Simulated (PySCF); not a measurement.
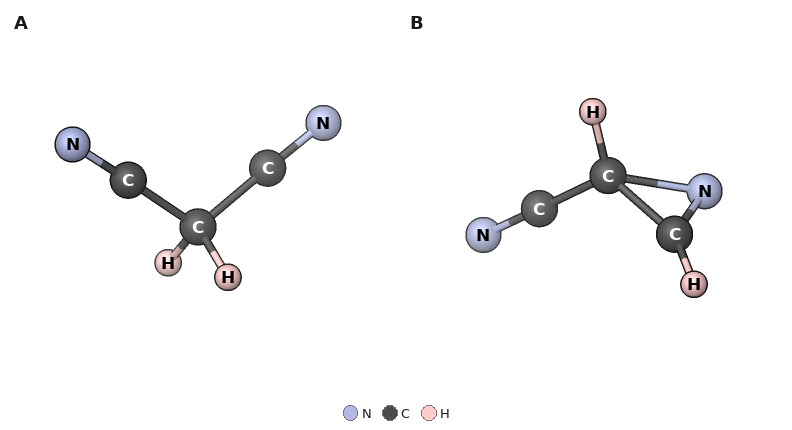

2 stationary structures of one formula. Geometries: PBE0-D3(BJ)/def2-SVP. Electronic energies: PBE0-D3(BJ)/def2-SVP (PySCF 2.14.0), without zero-point energy. No frequency run is at hand to confirm each as a minimum.

> Are they conformers, stereoisomers or constitutional isomers?

They are constitutional isomers of C3H2N2: A `N#CCC#N`, B `N#C[C@H]1C=N1`.

> Which is lowest in energy, and by how much?

A is lowest (C2v); B lies 138.1 kJ/mol above it (C1).

Cost: of two timed runs behind this (PBE0-D3(BJ)/def2-SVP geometry optimisation; inputs of 7 atoms), the shorter needed 5 s of wall time and the longer 8.8 s, on one thread (processor not recorded).
